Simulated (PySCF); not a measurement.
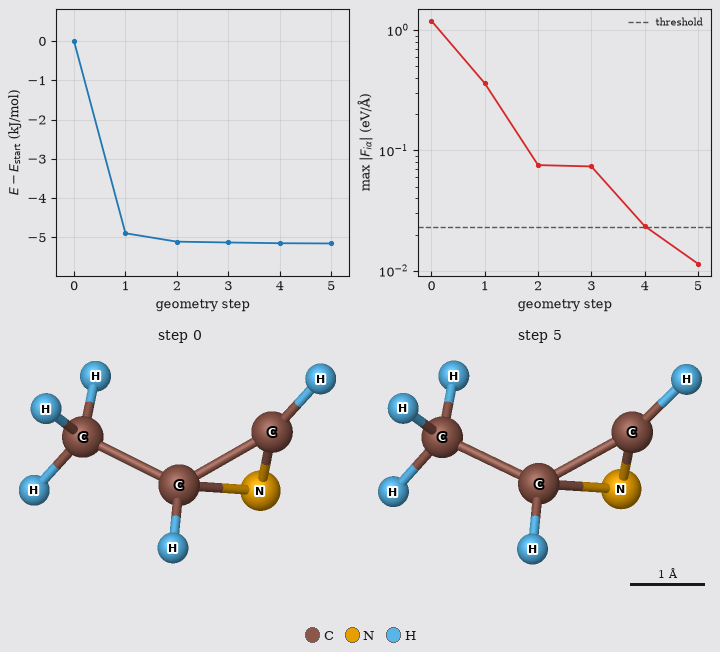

First and last geometry of a relaxation of C$_{3}$H$_{5}$N, with the history of the run. Style: ball-and-stick. Shown at a tilt.

The start comes from GFN2-xTB.

Method: PBE0-D3(BJ)/def2-SVP geometry optimisation, gas phase (PySCF 2.14.0, density-fitted response routines). 

**What do the curves and the structures tell?**

It converged. Over 5 geometry steps the energy falls by 5.15 kJ/mol. Largest force component: 1.2 eV/Å at the start, 0.011 eV/Å at the end. An H atom moves most after the best rigid fit: 0.081 Å. Largest moves by element: H 0.081 Å, N 0.025 Å, C 0.025 Å. Some distances before and after: C–H 1.063 → 1.094 Å, C–N 1.501 → 1.520 Å, C–H 1.088 → 1.102 Å, C–C 1.508 → 1.503 Å. Bond angles that change, for instance: N–C–H 144.0° → 138.7°, C–C–H 149.0° → 153.2°.

Run time: the PBE0-D3(BJ)/def2-SVP geometry optimisation behind this (9 atoms in its input) took 10 s (wall time) on one thread (processor not recorded).
